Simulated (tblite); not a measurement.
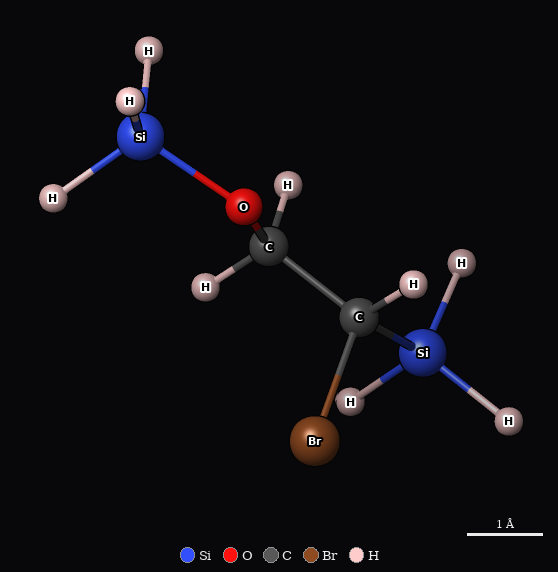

C$_{2}$H$_{9}$BrOSi$_{2}$, before the relaxation. The picture is a ball-and-stick view, seen from a free direction.

All numbers below come from tblite 0.8.0, GFN2-xTB geometry optimisation, gas phase.

```xyz
15

Si    2.8629    0.0793    0.5589
O     1.2637    0.5316    0.7863
C     0.2585   -0.1518    0.0593
C    -1.0968    0.5423    0.3123
Si   -2.5932   -0.4225   -0.2020
Br   -1.1275    2.2620   -0.6463
H     3.7377    0.8937    1.4297
H     3.2136    0.2910   -0.8611
H     3.0004   -1.3604    0.8889
H     0.4818   -0.1512   -1.0135
H     0.2096   -1.1931    0.3979
H    -1.1780    0.8215    1.3758
H    -3.8571    0.3199    0.0755
H    -2.5233   -0.7552   -1.6595
H    -2.6567   -1.6991    0.5335
```

### What does the optimiser find from here?

After 101 geometry steps the energy has fallen by 5.65 kcal/mol. The atom that moves furthest after the best rigid fit is H7 (0.46 Å). Largest moves by element: H 0.46 Å, Br 0.20 Å, O 0.19 Å, C 0.16 Å, Si 0.09 Å. Some distances before and after: C4–Si5 1.853 → 1.910 Å, Si1–O2 1.677 → 1.622 Å, Si5–H14 1.497 → 1.460 Å, C3–C4 1.544 → 1.510 Å. Bond angles that change, for instance: O2–Si1–H7 109.6° → 98.8°, Si1–O2–C3 118.5° → 129.2°, C4–Si5–H13 111.9° → 106.6°.

Final geometry:

```xyz
15

Si    2.8840    0.1282    0.4872
O     1.2949    0.3604    0.7177
C     0.2174   -0.2903    0.1288
C    -1.0605    0.4751    0.3765
Si   -2.6401   -0.3864   -0.2652
Br   -0.9664    2.2018   -0.5538
H     3.3893    1.1810    1.3487
H     3.2313    0.2748   -0.9287
H     3.2643   -1.2249    0.9097
H     0.3843   -0.4142   -0.9491
H     0.1117   -1.2951    0.5656
H    -1.1192    0.7355    1.4335
H    -3.7585    0.4858    0.0772
H    -2.4994   -0.5364   -1.7111
H    -2.7375   -1.6873    0.3988
```

After the run, drawn alike:

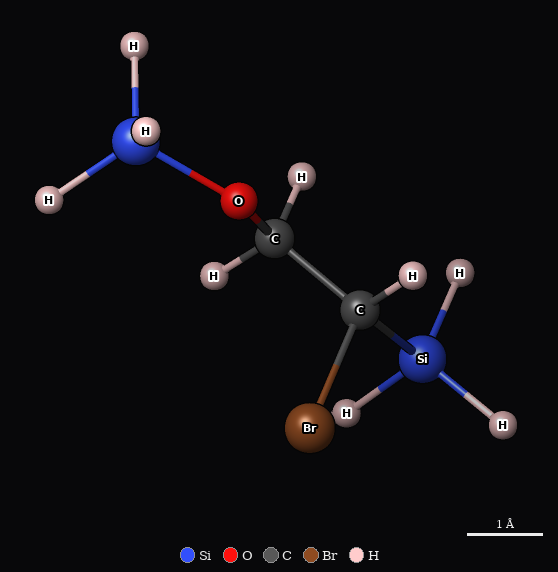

Time and hardware: the GFN2-xTB geometry optimisation behind this (15 atoms in its input) needed 1.2 s of wall time on one thread of Arm Neoverse N1, with a peak memory of 0.18 GiB. The host was shared with other jobs, which can slow a run.
